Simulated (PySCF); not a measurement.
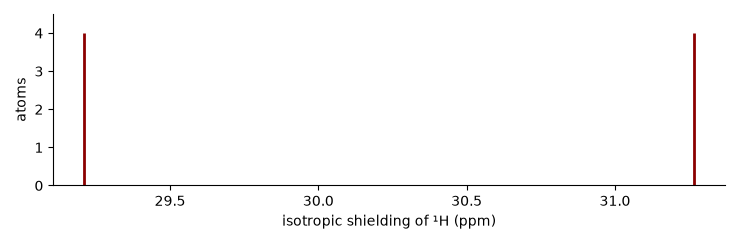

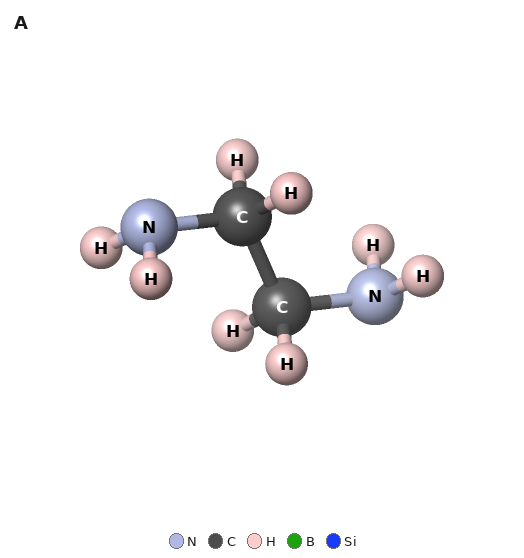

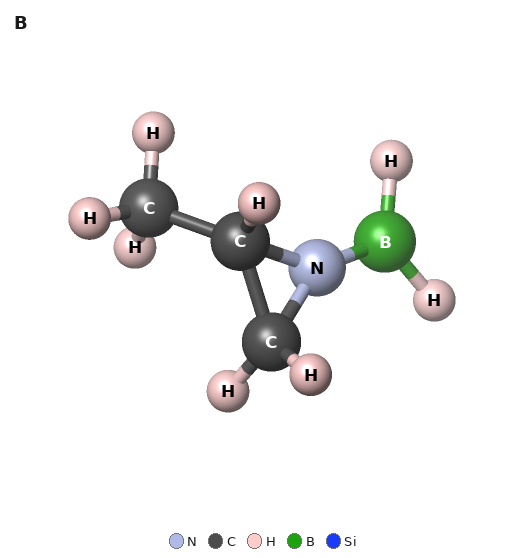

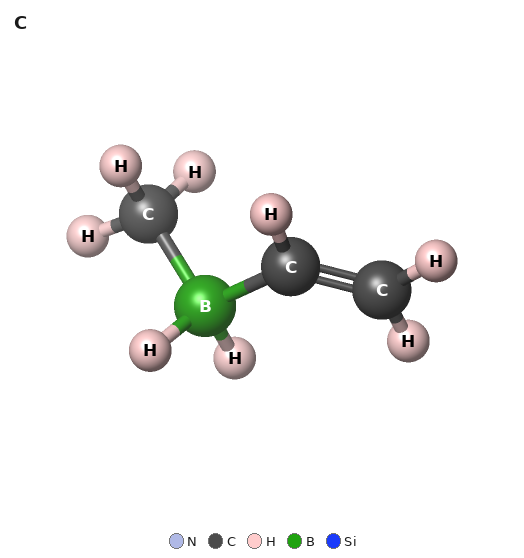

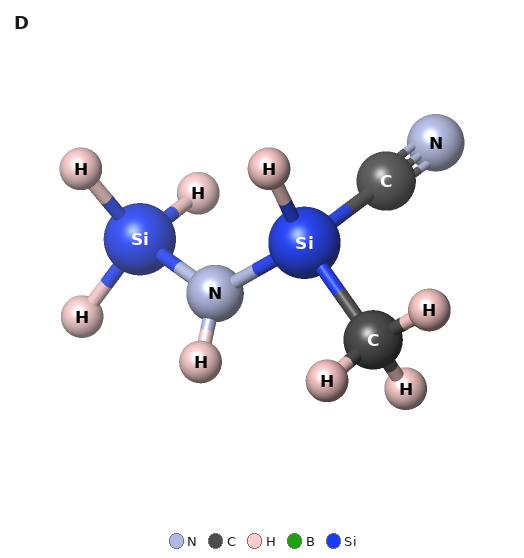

The sticks are computed shieldings of one of the molecules, for one fixed geometry (GFN2-xTB) with near-equal lines merged to their mean. Low shielding means a high chemical shift. Method: GIAO PBE0/pcSseg-1 NMR shielding, non-relativistic, gas phase (PySCF 2.14.0).

> Match the spectrum to a structure.

A, `NCCN`. Its 8 H atoms give lines at 29.21 (4 atoms), 31.27 (4 atoms) ppm.

The geometry is semi-empirical. Around B, Si such bond lengths and angles can be off by a tenth of an ångström or more and by several degrees, and values that hang on the shape move with them.

Run times: 4 timed runs behind this (PBE0/pcSseg-1 NMR shielding; inputs of 12 to 14 atoms) took 6.4 to 15 s of wall time each, on one thread of Arm Neoverse V1 or Arm Neoverse V2. The hosts were shared, so the times are rough.
